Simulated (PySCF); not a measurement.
# CH2FI (fluoroiodomethane): SCS-MP2/def2-SVP (core potential)

Aim: the vertical ionisation energy of CH2FI (fluoroiodomethane) at SCS-MP2/def2-SVP (core potential), from 2 runs. 

Program for the calculation: PySCF 2.14.0.

2 further runs of the same task are left out: 2 set aside as unsound or not needed.

## 1. The molecule

The species is CH2FI (5 atoms), meant as a singlet with charge 0. SMILES: `FCI`. The shape is that of a PBE0-D4/def2-TZVP optimisation.

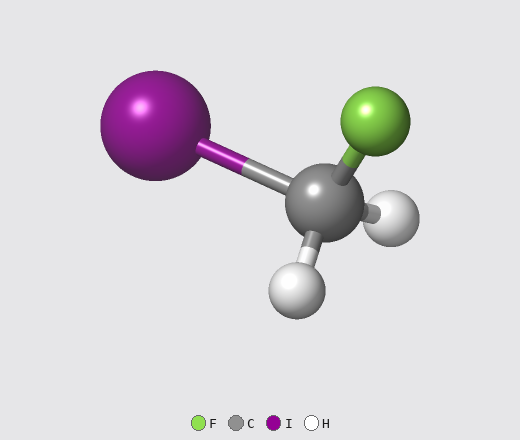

The structure, seen from a chosen angle (fluorine green, carbon grey, iodine purple, hydrogen white).

## 2. A single-point energy at SCS-MP2/def2-SVP (core potential)

Contents of job.py:

```python
# FCI
from pyscf import gto, scf, mp

system = gto.M(
    atom='''
F        1.196300       0.710900      -0.175500
C        0.160600      -0.114100       0.103400
I       -1.632300       0.547900      -0.864200
H        0.368100      -1.112000      -0.277200
H       -0.042700      -0.106200       1.172200
''',
    charge=0,
    basis='def2-svp',
    max_memory=1860,
    verbose=3,
    ecp={'I': 'def2-svp'},
)

mf = scf.RHF(system)
mf.conv_tol = 1e-10
mf.kernel()
if not mf.converged:
    mf = mf.newton().run(mf.mo_coeff, mf.mo_occ)

pt = mp.MP2(mf, frozen=6).run()
energy = mf.e_tot + 1.2 * pt.e_corr_os + pt.e_corr_ss / 3
print('Final energy', energy)
```

Launch:

```
$ OMP_NUM_THREADS=1 python job.py
```

Log:

```text
converged SCF energy = -434.989846534463
E(RMP2) = -435.434335825021  E_corr = -0.444489290558663
E(SCS-RMP2) = -435.420304311625  E_corr = -0.430457777162419
Final energy -435.4203043116251
```

Run time: 1.4 s. Hardware: 1 thread of Arm Neoverse V1, shared host; peak memory 0.14 GiB.

## 3. The doublet cation

Contents of run.py:

```python
from pyscf import gto, scf, mp

mol = gto.Mole()
mol.atom = [
    ('F', (1.196300, 0.710900, -0.175500)),
    ('C', (0.160600, -0.114100, 0.103400)),
    ('I', (-1.632300, 0.547900, -0.864200)),
    ('H', (0.368100, -1.112000, -0.277200)),
    ('H', (-0.042700, -0.106200, 1.172200)),
]
mol.verbose = 3
mol.basis = 'def2-svp'
mol.max_memory = 1860
mol.ecp = {'I': 'def2-svp'}
mol.spin = 1
mol.charge = 1
mol.build()

mf = scf.UHF(mol)
mf.conv_tol = 1e-10
mf.kernel()
if not mf.converged:
    mf = mf.newton().run(mf.mo_coeff, mf.mo_occ)

pt = mp.MP2(mf, frozen=6).run()
e_final = mf.e_tot + 1.2 * pt.e_corr_os + pt.e_corr_ss / 3
print('E(%s) = %.9f' % ('SCS-MP2', e_final))
```

Launch:

```
$ OMP_NUM_THREADS=1 python run.py
```

Log:

```text
converged SCF energy = -434.651097767257  <S^2> = 0.76017542  2S+1 = 2.0101497
E(UMP2) = -435.072456404597  E_corr = -0.421358637340321
E(SCS-UMP2) = -435.060393430251  E_corr = -0.409295662994558
E(SCS-MP2) = -435.060393430
```

Run time: 2 s. Hardware: 1 thread of Arm Neoverse V1, shared host; peak memory 0.15 GiB.

## 4. Outcome

At SCS-MP2/def2-SVP (core potential), 6 core orbitals frozen:

| quantity | value |
| --- | --- |
| singlet CH2FI: total energy | -435.42030 Eh |
| singlet CH2FI: dipole moment (Hartree–Fock density) | 1.93 D |
| singlet CH2FI: HOMO energy (Hartree–Fock orbitals) | -10.16 eV |
| singlet CH2FI: LUMO energy (Hartree–Fock orbitals) | 2.67 eV |
| singlet CH2FI: HOMO–LUMO gap (Hartree–Fock orbitals) | 12.83 eV |
| singlet CH2FI: correlation energy (6 core orbitals frozen) | -430.5 mEh |
| doublet cation: total energy | -435.06039 Eh |
| doublet cation: HOMO energy (Hartree–Fock orbitals) (highest over α and β) | -17.59 eV |
| doublet cation: LUMO energy (Hartree–Fock orbitals) (lowest over α and β) | -8.32 eV |
| doublet cation: correlation energy (6 core orbitals frozen) | -409.3 mEh |
| doublet cation: ⟨S²⟩ of the reference determinant | 0.760 |
| vertical ionisation energy (to the doublet cation) | 9.794 eV |

**Reading.** The vertical ionisation energy comes to 9.79 eV (226 kcal/mol). Mulliken charges (singlet CH2FI) of the mean-field density run from -0.34 on F1 to +0.20 on C2. Mulliken charges (doublet cation) of the mean-field density run from -0.28 on F1 to +0.75 on I3; they depend strongly on the basis.
